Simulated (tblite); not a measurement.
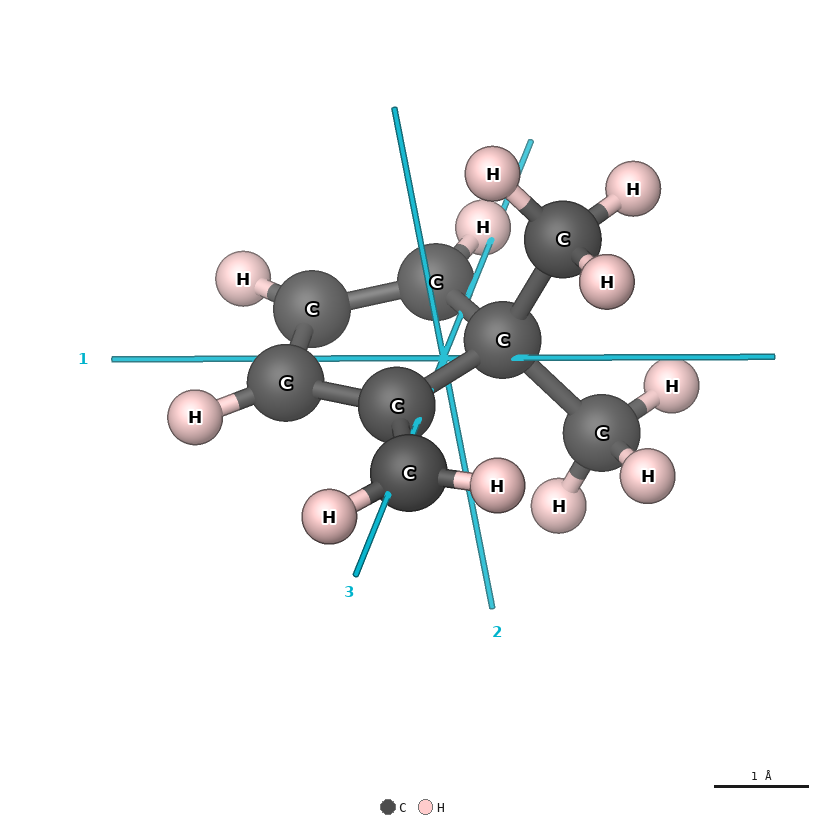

The three principal axes of inertia are drawn and numbered. Distant atoms are faded towards the background colour. The species is neutral and a spin doublet. The geometry was computed by an optimisation with GFN2-xTB. A GFN2-xTB frequency run at this geometry shows a minimum. Masses are those of the most abundant isotopes; constants are for the rigid equilibrium geometry.

Question: Which line is the a axis (least moment of inertia), which b and which c?

Answer: a is line 1, b is line 3, c is line 2; the moments are 193, 213, 298 u Å².

Question: What kind of rotor is it, and what are its rotational constants in cm⁻¹?

Answer: An asymmetric top (Cs): A = 0.0875, B = 0.0791, C = 0.0565 cm⁻¹. Ray's parameter κ is 0.45, nearer the oblate limit.

Cost: the GFN2-xTB harmonic vibrations run behind this (19 atoms in its input) took 0.55 s of wall time on one thread of Arm Neoverse V2, with a peak memory of 0.18 GiB. The host was shared, so the time is rough.
